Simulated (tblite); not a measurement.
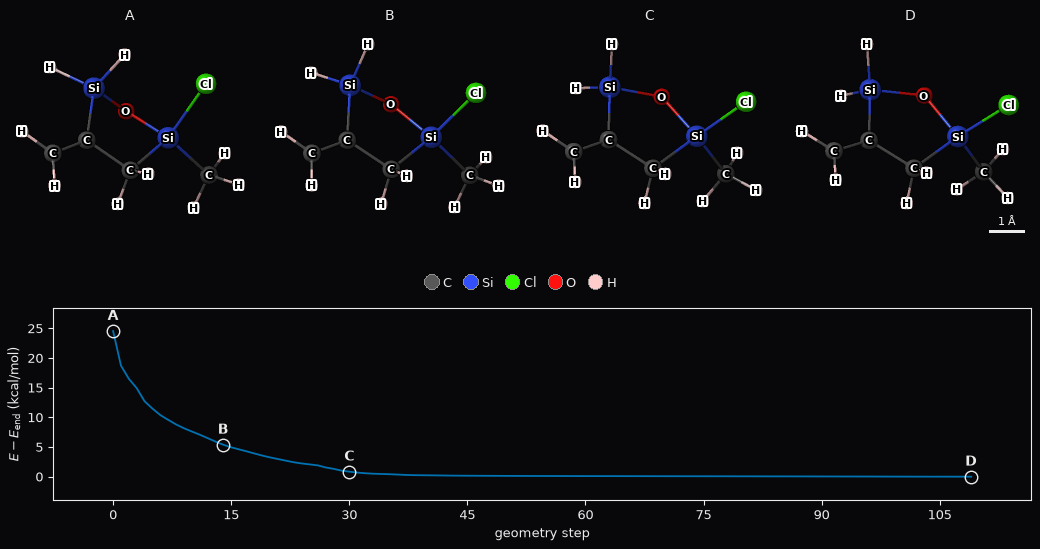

Frames of a relaxation of C4H9ClOSi2, marked on the history of the run. A ball-and-stick model, seen at a tilt.

Computed with GFN2-xTB geometry optimisation, gas phase in tblite 0.8.0. 

Describe the path.

Answer. An H atom moves most after the best rigid fit: 1.24 Å. By element the largest moves are H 1.24 Å, Cl 0.99 Å, O 0.94 Å, Si 0.40 Å, C 0.27 Å. Among the contacts that change: Cl–Si 3.261 → 4.152 Å, O–Si 1.719 → 1.634 Å, Cl–Si 2.095 → 2.016 Å, C–Si 1.831 → 1.892 Å. Bond angles that change, for instance: Si–O–Si 97.2° → 120.4°, O–Si–H 113.6° → 105.5°, H–C–H 112.9° → 106.0°. Among other motions, torsion angles change about O–Si by about 50°, O–Si by about 45°, C–Si by about 40°. After 109 geometry steps the energy has fallen by 24.6 kcal/mol. From step 0 to 14: an H atom moves most (0.57 Å), energy −19.2 kcal/mol. From step 14 to 30: an H atom moves most (0.58 Å), energy −4.54 kcal/mol. From step 30 to 109: an H atom moves most (0.45 Å), energy −0.85 kcal/mol.

Timing: a run of the GFN2-xTB geometry optimisation behind this (17 atoms in its input) took 1.9 s (wall time) on one thread of Intel Xeon, with a peak memory of 0.18 GiB. The host was shared, so the time is rough.
